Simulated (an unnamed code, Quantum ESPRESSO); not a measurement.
## AlTl3 (Pm-3m): what goes wrong in a phonon run

Wanted: the program's answer to mistakes in the inputs for AlTl3 (Pm-3m).

Program: Quantum ESPRESSO 7.5. Level of theory: DFT PBEsol, scalar-relativistic, plane waves, PseudoDojo norm-conserving pseudopotentials. Results are calculated unless marked as measured.

The structure was built from a prototype and need not be the compound's stable phase.

### Step 1. The starting structure

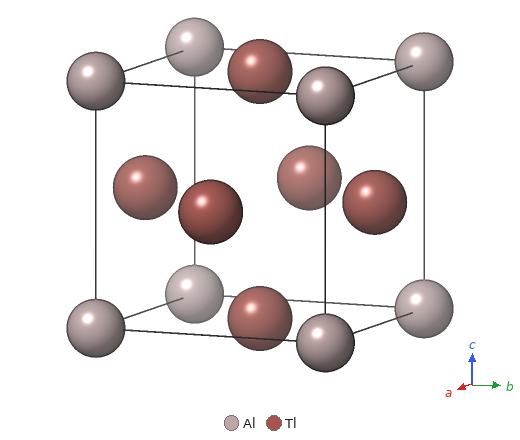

Start, viewed slightly off an axis; aluminium light grey, thallium brown. Some periodic images of atoms are drawn too.

### Step 2. Ground state

The response is built on this ground state, so it is converged far tighter than an energy would need. Occupations are smeared.

The input, scf.in:

```
 &control
    calculation='scf',
    prefix='x',
    outdir='./tmp',
    pseudo_dir='./pseudo',
    tprnfor=.true.,
    tstress=.true.,
 /
 &system
    ibrav=0,
    nat=4,
    ntyp=2,
    ecutwfc=62.0,
    occupations='smearing',
    smearing='mv',
    degauss=0.02,
 /
 &electrons
    conv_thr=1.0d-12,
    mixing_beta=0.7,
    electron_maxstep=100,
 /
ATOMIC_SPECIES
 Al     26.9815  Al.upf
 Tl    204.3800  Tl.upf
CELL_PARAMETERS angstrom
     4.706311794    0.000000000    0.000000000
     0.000000000    4.706311794    0.000000000
     0.000000000    0.000000000    4.706311794
ATOMIC_POSITIONS crystal
 Al     0.000000000   0.000000000   0.000000000
 Tl     0.000000000   0.500000000   0.500000000
 Tl     0.500000000   0.000000000   0.500000000
 Tl     0.500000000   0.500000000   0.000000000
K_POINTS automatic
 8 8 8 0 0 0
```

Launch:

```console
$ OMP_NUM_THREADS=1 mpirun -n 4 pw.x -nk 4 -in scf.in > scf.out
```

Output:

```text
[banners, grids, parts of the stress and lines that vanish by symmetry left out]
Program PWSCF v.7.5
     Message from routine setup:
     using ibrav=0 with symmetry is DISCOURAGED, use correct ibrav instead
[...]
kinetic-energy cutoff     =      62.0000  Ry
     charge density cutoff     =     248.0000  Ry
     scf convergence threshold =      1.0E-12
[...]
Exchange-correlation= PBESOL
                           (   1   4  10   8   0   0   0)
[...]
48 Sym. Ops., with inversion, found
[...]
number of k points=    35  Marzari-Vanderbilt smearing, width (Ry)=  0.0200
[...]
End of self-consistent calculation
[...]
the Fermi energy is     9.9375 ev
!    total energy              =    -368.72371525 Ry
[...]
convergence has been achieved in  10 iterations
[...]
atom    1 type  1   force =     0.00000000    0.00000000    0.00000000
     atom    2 type  2   force =     0.00000000    0.00000000    0.00000000
     atom    3 type  2   force =     0.00000000    0.00000000    0.00000000
     atom    4 type  2   force =     0.00000000    0.00000000    0.00000000
     Total force =     0.000000     Total SCF correction =     0.000000
[...]
total   stress  (Ry/bohr**3)                   (kbar)     P=       -0.09
[...]
XML data file, charge density, pseudopotentials, collected wavefunctions

   JOB DONE.
```

Elapsed: 22 s, on 4 MPI ranks of Arm Neoverse V2, shared host.

This step gave:

* volume per atom: 26.06 Å³
* pressure: -0.009 GPa
* gap on the k-mesh: 0 eV

The cell stands at -0.009 GPa, close enough for phonons.

### Step 3. Zone-centre response

At q = 0 one unit cell holds all displacements; symmetry groups them into irreducible representations that are solved one by one. With smeared occupations no response to a homogeneous field can be asked.

The input, ph.in:

```
phonons
 &inputph
    prefix='x',
    outdir='./tmp',
    fildyn='g.dyn',
    tr2_ph=1.0d-18,
    alpha_mix(1)=0.4,
    nmix_ph=8,
 /
0.000000000000 0.000000000000 0.000000000000
```

Launch:

```console
$ OMP_NUM_THREADS=1 mpirun -n 4 ph.x -nk 4 -in ph.in > ph.out
```

Output:

```text
[banners, grids, parts of the stress and lines that vanish by symmetry left out]
[banner, memory and clock lines left out]
Program PHONON v.7.5

     ./tmp/x.save/

     IMPORTANT: XC functional enforced from input :
     Exchange-correlation= PBESOL
                           (   1   4  10   8   0   0   0)
     Any further DFT definition will be discarded
     Please, verify this is what you really want

     G-vector sticks info

     Reading collected, re-writing distributed wavefunctions in ./tmp/

     Number and degeneracy of irreps per q-point
       N         xq(1)         xq(2)         xq(3)   N irreps
       1   0.000000000   0.000000000   0.000000000       4
        3   3   3   3

     Calculation of q =    0.0000000   0.0000000   0.0000000

     phonons

     bravais-lattice index     =            0
     lattice parameter (alat)  =       8.8936  a.u.
     unit-cell volume          =     703.4588 (a.u.)^3
     number of atoms/cell      =            4
     number of atomic types    =            2
     kinetic-energy cut-off    =      62.0000  Ry
     charge density cut-off    =     248.0000  Ry
     convergence threshold     =      1.0E-18
     beta                      =       0.4000
     number of iterations used =            8
     Exchange-correlation= PBESOL
                           (   1   4  10   8   0   0   0)

     celldm(1)=    8.89364  celldm(2)=    0.00000  celldm(3)=    0.00000
     celldm(4)=    0.00000  celldm(5)=    0.00000  celldm(6)=    0.00000

     crystal axes: (cart. coord. in units of alat)
               a(1) = (  1.0000  0.0000  0.0000 )
               a(2) = (  0.0000  1.0000  0.0000 )
               a(3) = (  0.0000  0.0000  1.0000 )

     reciprocal axes: (cart. coord. in units 2 pi/alat)
               b(1) = (  1.0000  0.0000  0.0000 )
               b(2) = (  0.0000  1.0000  0.0000 )
               b(3) = (  0.0000  0.0000  1.0000 )

     Atoms inside the unit cell:

     Cartesian axes

     site n.  atom      mass           positions (alat units)
        1  Al     26.9815   tau(    1) = (    0.00000    0.00000    0.00000  )
        2  Tl    204.3800   tau(    2) = (    0.00000    0.50000    0.50000  )
        3  Tl    204.3800   tau(    3) = (    0.50000    0.00000    0.50000  )
        4  Tl    204.3800   tau(    4) = (    0.50000    0.50000    0.00000  )

     Computing dynamical matrix for
                    q = (   0.0000000   0.0000000   0.0000000 )

     49 Sym.Ops. (with q -> -q+G )

     G cutoff =  496.8795  (  46297 G-vectors)     FFT grid: ( 45, 45, 45)

     number of k points=    35  Marzari-Vanderbilt smearing, width (Ry)=  0.0200
                       cart. coord. in units 2pi/alat
        k(    1) = (   0.0000000   0.0000000   0.0000000), wk =   0.0039062
        k(    2) = (   0.0000000   0.0000000   0.1250000), wk =   0.0234375
        k(    3) = (   0.0000000   0.0000000   0.2500000), wk =   0.0234375
        [... further k-points left out ...]

     PseudoPot. # 1 for Al read from file:
     ./pseudo/Al.upf
     Pseudo is Norm-conserving + core correction, Zval =  3.0
     Using radial grid of 1876 points,  6 beta functions with:
                l(1) =   0
                l(2) =   0
                l(3) =   1
                l(4) =   1
                l(5) =   2
                l(6) =   2

     PseudoPot. # 2 for Tl read from file:
     ./pseudo/Tl.upf
     Pseudo is Norm-conserving + core correction, Zval = 13.0
     Using radial grid of 2008 points,  6 beta functions with:
                l(1) =   0
                l(2) =   0
                l(3) =   1
                l(4) =   1
                l(5) =   2
                l(6) =   2

     Mode symmetry, O_h (m-3m)  point group:

     Atomic displacements:
     There are    4 irreducible representations

     Representation     1      3 modes -  To be done

     Representation     2      3 modes -  To be done

     Representation     3      3 modes -  To be done

     Representation     4      3 modes -  To be done

     Alpha used in Ewald sum =   2.3000

     Representation #   1 modes #   1   2   3

     Self-consistent Calculation
      iter #   1   av.it.:   9.3
      thresh= 1.000E-02 alpha_mix =  0.400 |ddv_scf|^2 =  3.566E-06
      iter #   2   av.it.:  15.8
      thresh= 1.888E-04 alpha_mix =  0.400 |ddv_scf|^2 =  3.967E-07
      iter #   3   av.it.:  15.5
      thresh= 6.299E-05 alpha_mix =  0.400 |ddv_scf|^2 =  1.229E-09
      iter #   4   av.it.:  15.3
      thresh= 3.505E-06 alpha_mix =  0.400 |ddv_scf|^2 =  2.128E-10
      iter #   5   av.it.:  15.6
      thresh= 1.459E-06 alpha_mix =  0.400 |ddv_scf|^2 =  9.292E-12
      iter #   6   av.it.:  15.5
      thresh= 3.048E-07 alpha_mix =  0.400 |ddv_scf|^2 =  6.990E-13
      iter #   7   av.it.:  15.5
      thresh= 8.361E-08 alpha_mix =  0.400 |ddv_scf|^2 =  9.517E-15
      iter #   8   av.it.:  15.0
      thresh= 9.756E-09 alpha_mix =  0.400 |ddv_scf|^2 =  2.136E-15
      iter #   9   av.it.:  15.9
      thresh= 4.622E-09 alpha_mix =  0.400 |ddv_scf|^2 =  2.159E-17
      iter #  10   av.it.:  16.2
      thresh= 4.646E-10 alpha_mix =  0.400 |ddv_scf|^2 =  1.071E-19

     End of self-consistent calculation

     Convergence has been achieved

     Representation #   2 modes #   4   5   6

     Self-consistent Calculation
      iter #   1   av.it.:   8.8
      thresh= 1.000E-02 alpha_mix =  0.400 |ddv_scf|^2 =  1.320E-06
      iter #   2   av.it.:  15.8
      thresh= 1.149E-04 alpha_mix =  0.400 |ddv_scf|^2 =  1.079E-07
      iter #   3   av.it.:  15.6
      thresh= 3.285E-05 alpha_mix =  0.400 |ddv_scf|^2 =  1.828E-09
      iter #   4   av.it.:  15.4
      thresh= 4.275E-06 alpha_mix =  0.400 |ddv_scf|^2 =  2.725E-10
[...]
End of self-consistent calculation

     Convergence has been achieved

     Representation #   3 modes #   7   8   9

     Self-consistent Calculation
[...]
End of self-consistent calculation

     Convergence has been achieved

     Representation #   4 modes #  10  11  12

     Self-consistent Calculation
[...]
iter #   2   av.it.:  16.1
      thresh= 8.939E-05 alpha_mix =  0.400 |ddv_scf|^2 =  2.522E-09
      iter #   3   av.it.:  14.7
      thresh= 5.022E-06 alpha_mix =  0.400 |ddv_scf|^2 =  7.812E-10
      iter #   4   av.it.:  16.0
      thresh= 2.795E-06 alpha_mix =  0.400 |ddv_scf|^2 =  1.352E-11
      iter #   5   av.it.:  15.9
      thresh= 3.677E-07 alpha_mix =  0.400 |ddv_scf|^2 =  6.269E-14
      iter #   6   av.it.:  15.0
      thresh= 2.504E-08 alpha_mix =  0.400 |ddv_scf|^2 =  1.625E-14
      iter #   7   av.it.:  15.9
      thresh= 1.275E-08 alpha_mix =  0.400 |ddv_scf|^2 =  8.926E-17
      iter #   8   av.it.:  16.5
      thresh= 9.448E-10 alpha_mix =  0.400 |ddv_scf|^2 =  6.895E-19

     End of self-consistent calculation

     Convergence has been achieved

     Number of q in the star =    1
     List of q in the star:
          1   0.000000000   0.000000000   0.000000000

     Diagonalizing the dynamical matrix

     q = (    0.000000000   0.000000000   0.000000000 )

 **************************************************************************
     freq (    1) =      -0.014631 [THz] =      -0.488052 [cm-1]
     freq (    2) =      -0.014631 [THz] =      -0.488052 [cm-1]
     freq (    3) =      -0.014631 [THz] =      -0.488052 [cm-1]
     freq (    4) =       1.359094 [THz] =      45.334506 [cm-1]
     freq (    5) =       1.359094 [THz] =      45.334506 [cm-1]
     freq (    6) =       1.359094 [THz] =      45.334506 [cm-1]
     freq (    7) =       2.165449 [THz] =      72.231595 [cm-1]
     freq (    8) =       2.165449 [THz] =      72.231595 [cm-1]
     freq (    9) =       2.165449 [THz] =      72.231595 [cm-1]
     freq (   10) =       3.611474 [THz] =     120.465795 [cm-1]
     freq (   11) =       3.611474 [THz] =     120.465795 [cm-1]
     freq (   12) =       3.611474 [THz] =     120.465795 [cm-1]
 **************************************************************************

     Mode symmetry, O_h (m-3m)  point group:

     freq (   1-   3) =         -0.5  [cm-1]   --> T_1u G_15  G_4- I
     freq (   4-   6) =         45.3  [cm-1]   --> T_2u G_25  G_5-
     freq (   7-   9) =         72.2  [cm-1]   --> T_1u G_15  G_4- I
     freq (  10-  12) =        120.5  [cm-1]   --> T_1u G_15  G_4- I
```

It took 14 min on 4 MPI ranks; 54 min of CPU time.

Numbers from this step:

* largest acoustic frequency at the zone centre before the sum rule: -0.49 cm⁻¹
* highest optical zone-centre mode (no LO-TO term): 120.5 cm⁻¹
* lowest optical zone-centre mode: 45.33 cm⁻¹

The acoustic modes at Γ come out as far as 0.5 cm⁻¹ from zero, where they should vanish, a small numerical error.

### Step 4. Zone-centre response: a threshold that can't be met

A fault is put into the input on purpose.

It starts from a fresh copy of the ground state of step 2.

The input, ph.in:

```
phonons
 &inputph
    prefix='x',
    outdir='./tmp',
    fildyn='b.dyn',
    tr2_ph=1.0d-30,
    alpha_mix(1)=0.4,
    nmix_ph=8,
    niter_ph=50,
 /
0.000000000000 0.000000000000 0.000000000000
```

Output:

```text
[banners, grids, parts of the stress and lines that vanish by symmetry left out]
[banner, memory and clock lines left out]
Program PHONON v.7.5

[...]
Exchange-correlation= PBESOL
                           (   1   4  10   8   0   0   0)
[...]
kinetic-energy cut-off    =      62.0000  Ry
     charge density cut-off    =     248.0000  Ry
     convergence threshold     =      1.0E-30
[...]
Exchange-correlation= PBESOL
                           (   1   4  10   8   0   0   0)
[...]
q = (   0.0000000   0.0000000   0.0000000 )
     49 Sym.Ops. (with q -> -q+G )
     G cutoff =  496.8795  (  46297 G-vectors)     FFT grid: ( 45, 45, 45)
     number of k points=    35  Marzari-Vanderbilt smearing, width (Ry)=  0.0200
[...]
Mode symmetry, O_h (m-3m)  point group:
[...]
Representation #   1 modes #   1   2   3
[...]
thresh= 4.622E-09 alpha_mix =  0.400 |ddv_scf|^2 =  2.159E-17
      iter #  10   av.it.:  16.2
      thresh= 4.646E-10 alpha_mix =  0.400 |ddv_scf|^2 =  1.071E-19
```

The job ended after 4 min (4 MPI ranks).

The run was cut off at its time limit.

The fault: a threshold that can't be met.

The threshold lies under the numerical noise of this run and has to be raised.

### Step 5. Ground state: a cutoff typed in eV

scf.in: that of step 2 with these lines changed.

```diff
@@ -12,3 +12,3 @@
     ntyp=2,
-    ecutwfc=62.0,
+    ecutwfc=844,
     occupations='smearing',
@@ -18,5 +18,5 @@
  &electrons
-    conv_thr=1.0d-12,
+    conv_thr=1.0d-10,
     mixing_beta=0.7,
-    electron_maxstep=100,
+    electron_maxstep=60,
  /
```

Launch:

```console
$ OMP_NUM_THREADS=1 mpirun -n 4 pw.x -nk 4 -in scf.in > scf.out
```

Output:

```text
[banners, grids, parts of the stress and lines that vanish by symmetry left out]
[banner, memory and clock lines left out]
Program PWSCF v.7.5

     Message from routine setup:
     using ibrav=0 with symmetry is DISCOURAGED, use correct ibrav instead

     G-vector sticks info

     bravais-lattice index     =            0
     lattice parameter (alat)  =       8.8936  a.u.
     unit-cell volume          =     703.4588 (a.u.)^3
     number of atoms/cell      =            4
     number of atomic types    =            2
     number of electrons       =        42.00
     number of Kohn-Sham states=           25
     kinetic-energy cutoff     =     844.0000  Ry
     charge density cutoff     =    3376.0000  Ry
     scf convergence threshold =      1.0E-10
     mixing beta               =       0.7000
     number of iterations used =            8  plain     mixing
     Exchange-correlation= PBESOL
                           (   1   4  10   8   0   0   0)

     celldm(1)=   8.893640  celldm(2)=   0.000000  celldm(3)=   0.000000
     celldm(4)=   0.000000  celldm(5)=   0.000000  celldm(6)=   0.000000

     crystal axes: (cart. coord. in units of alat)
               a(1) = (   1.000000   0.000000   0.000000 )
               a(2) = (   0.000000   1.000000   0.000000 )
               a(3) = (   0.000000   0.000000   1.000000 )

     reciprocal axes: (cart. coord. in units 2 pi/alat)
               b(1) = (  1.000000  0.000000  0.000000 )
               b(2) = (  0.000000  1.000000  0.000000 )
               b(3) = (  0.000000  0.000000  1.000000 )

     PseudoPot. # 1 for Al read from file:
     ./pseudo/Al.upf
     Pseudo is Norm-conserving + core correction, Zval =  3.0

     PseudoPot. # 2 for Tl read from file:
     ./pseudo/Tl.upf
     Pseudo is Norm-conserving + core correction, Zval = 13.0

     atomic species   valence    mass     pseudopotential
     Al                3.00    26.98150     Al( 1.00)
     Tl               13.00   204.38000     Tl( 1.00)

     48 Sym. Ops., with inversion, found

   Cartesian axes

     site n.     atom                  positions (alat units)
         1        Al     tau(   1) = (   0.0000000   0.0000000   0.0000000  )
         2        Tl     tau(   2) = (   0.0000000   0.5000000   0.5000000  )
         3        Tl     tau(   3) = (   0.5000000   0.0000000   0.5000000  )
         4        Tl     tau(   4) = (   0.5000000   0.5000000   0.0000000  )

     number of k points=    35  Marzari-Vanderbilt smearing, width (Ry)=  0.0200
                       cart. coord. in units 2pi/alat
        k(    1) = (   0.0000000   0.0000000   0.0000000), wk =   0.0039062
        k(    2) = (   0.0000000   0.0000000   0.1250000), wk =   0.0234375
        k(    3) = (   0.0000000   0.0000000   0.2500000), wk =   0.0234375
        [... further k-points left out ...]

     Dense  grid:  2330501 G-vectors     FFT dimensions: ( 180, 180, 180)

     Initial potential from superposition of free atoms

     starting charge      41.9842, renormalised to      42.0000
     Starting wfcs are   31 randomized atomic wfcs

     per-process dynamical memory:  2412.5 Mb

     Self-consistent Calculation

     iteration #  1     ecut=   844.00 Ry     beta= 0.70
     Davidson diagonalization with overlap
```

Elapsed: 90 s, on 4 MPI ranks.

The run was cut off at its time limit.

The fault: a cutoff typed in eV.

pw.x reads Rydberg, so the basis is 13.6 times higher in energy and about 50 times larger than meant.

### Step 6. Outcome

| Property | Result |
| --- | --- |
| A threshold that can't be met (ph.x) | cut off at the time limit |
| A cutoff typed in eV (pw.x) | cut off at the time limit |

In words: With a threshold that can't be met and a cutoff typed in eV the run met its time limit without a result.

[Host names and launcher messages were left out of these logs when they were recorded.]

[Logs are printed without paths, hosts, clocks, repeated set-up lines and the standing remarks that a program may print on its own settings, such as how far it seeks lower states.]

[Hosts, paths, dates, database ids (printed as entryN), source tags and the programs' standing remarks are cut or masked in the printed files.]
